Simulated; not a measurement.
**revPBE/STO-3G run of P2H4**

What is the electronic atomisation energy of P2H4 at revPBE/STO-3G? 

Program for the calculation: unnamed code.

28 further runs of the same task are left out: 28 set aside as unsound or not needed.

### 1 The molecule

P2H4 has 6 atoms, charge 0, and is taken as a singlet. Geometry: relaxed at GFN2-xTB.

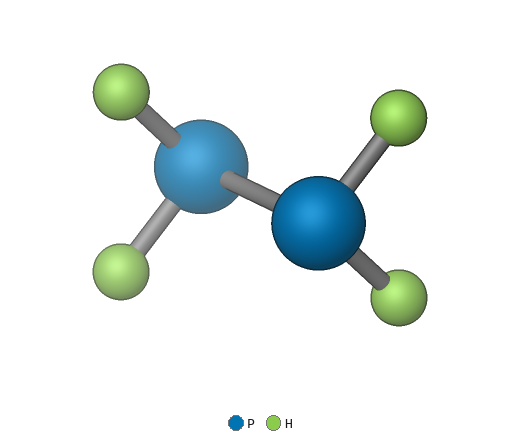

The structure, seen from a chosen angle (phosphorus blue, hydrogen green).

### 2 The energy at revPBE/STO-3G

The input, run.yaml:

```yaml
crystal:
  periodic: [false, false, false]
  atoms:
    - symbol: P
      position_ang: [-0.283120, -0.174900, -1.025310]
    - symbol: P
      position_ang: [0.283570, 0.173040, 1.022920]
    - symbol: H
      position_ang: [-1.638040, 0.064280, -0.786220]
    - symbol: H
      position_ang: [-0.441740, -1.549570, -0.845880]
    - symbol: H
      position_ang: [1.639250, -0.062150, 0.789640]
    - symbol: H
      position_ang: [0.440080, 1.549300, 0.844850]
basis:
  gaussian: {orbitals: STO-3G}
hamiltonian: {xc: {name: revPBE}}
accuracy: high
```

Run with:

```sh
dft run run.yaml --threads 1 --pin off --max-ram 2610MiB --events-out events.jsonl --progress --plain --runs-dir runs
```

What it wrote:

```text
Warning: RAYON_NUM_THREADS=1 ignored (pool sized by the plan → 1); use --threads N
Functional definition: revPBE
  name "revPBE"
  parameter kappa = 1.245
  parameter beta = 0.06672455060314922
  exchange = pbe_x(kappa = kappa, mu = beta*pi^2/3)
  correlation = pbe_c(beta = beta)
393 factors; integrals over basis functions are off by at most 5.7e-9 eV
mean field evaluation 1: about -18427.8186 eV, gradient 1.2e1 eV
mean field evaluation 2: about -18427.9614 eV, gradient 9.3e0 eV
mean field evaluation 4: about -18428.3133 eV, gradient 1.2e-2 eV
mean field evaluation 8: about -18428.2737 eV, gradient 1.4e-3 eV
mean field evaluation 16: about -18428.2737 eV, gradient 3.7e-9 eV
mean field -18428.27368919 eV, -677.2265669453 hartree, gradient 3.7e-9 eV, S^2 0.000000; 0 other end points of the search recorded, 0 dependent functions left out
reference -18428.27369144 eV, -677.2265670280 hartree; 17, 17 occupied and 5, 5 virtual orbitals, 393 factors
Total energy: -18428.27369144 eV, -677.2265670280 hartree
```

It took 1.3 s on 1 thread of Arm Neoverse V1, shared host; peak memory 0.099 GiB.

### 3 The H atom at the same level

The input, job.yaml:

```yaml
crystal:
  periodic: [false, false, false]
  atoms:
    - {symbol: H, position_ang: [0.000000, 0.000000, 0.000000]}
basis:
  gaussian:
    orbitals: STO-3G
magnetization:
  spin_polarized: true
  initial_magnetization: 1
hamiltonian:
  xc: {name: revPBE}
accuracy: high
```

Run with:

```sh
dft run job.yaml --threads 1 --pin off --max-ram 2610MiB --events-out events.jsonl --progress --plain --runs-dir runs
```

What it wrote (excerpt; [...] marks lines left out):

```text
Warning: RAYON_NUM_THREADS=1 ignored (pool sized by the plan → 1); use --threads N
[... 6 set-up lines as earlier in the session ...]
1 factors; integrals over basis functions are off by at most 4.6e-10 eV
mean field evaluation 1: about -12.7921 eV, gradient 0.0e0 eV
mean field evaluation 2: about -12.7921 eV, gradient 0.0e0 eV
mean field -12.79208501 eV, -0.4701004535 hartree, gradient 0.0e0 eV, S^2 0.750000; 0 other end points of the search recorded, 0 dependent functions left out
reference -12.79208638 eV, -0.4701005037 hartree; 1, 0 occupied and 0, 1 virtual orbitals, 1 factors
Total energy: -12.79208638 eV, -0.4701005037 hartree
```

Wall time 0.08 s (1 thread of Arm Neoverse V1, shared host).

### 4 The P atom at the same level

The input, input.yaml:

```yaml
basis:
  gaussian:
    orbitals: STO-3G
crystal:
  periodic: [false, false, false]
  atoms:
    - {symbol: P, position_ang: [0.000000, 0.000000, 0.000000]}
magnetization:
  spin_polarized: true
  initial_magnetization: 3
hamiltonian:
  xc: {name: revPBE}
accuracy: high
```

Run with:

```sh
dft run input.yaml --threads 1 --pin off --max-ram 2610MiB --events-out events.jsonl --progress --plain --runs-dir runs
```

What it wrote (excerpt; [...] marks lines left out):

```text
Warning: RAYON_NUM_THREADS=1 ignored (pool sized by the plan → 1); use --threads N
[... 6 set-up lines as earlier in the session ...]
42 factors; integrals over basis functions are off by at most 2.5e-9 eV
mean field evaluation 1: about -9178.0539 eV, gradient 1.9e-1 eV
mean field evaluation 2: about -9178.0540 eV, gradient 1.1e-2 eV
mean field evaluation 4: about -9178.0539 eV, gradient 5.6e-7 eV
mean field evaluation 8: about -9178.0539 eV, gradient 1.3e-9 eV
mean field -9178.05394976 eV, -337.2872615454 hartree, gradient 1.3e-9 eV, S^2 3.750000; 0 other end points of the search recorded, 0 dependent functions left out
reference -9178.05395112 eV, -337.2872615952 hartree; 9, 6 occupied and 0, 3 virtual orbitals, 42 factors
Total energy: -9178.05395112 eV, -337.2872615952 hartree
```

It took 0.34 s on 1 thread of Arm Neoverse V1, shared host.

### 5 Results

Level: revPBE/STO-3G.

| quantity | value |
| --- | --- |
| molecule: total energy | -677.22657 Eh |
| H atom: total energy | -0.47010 Eh |
| H atom: ⟨S²⟩ | 0.750 |
| P atom: total energy | -337.28726 Eh |
| P atom: ⟨S²⟩ | 3.750 |
| electronic atomisation energy | 20.997 eV |

**Reading.** Taking the molecule apart into free atoms costs 21.00 eV (484 kcal/mol), before zero-point energy and without spin-orbit coupling. In a minimal basis such a difference can be off by several eV, whatever the method.
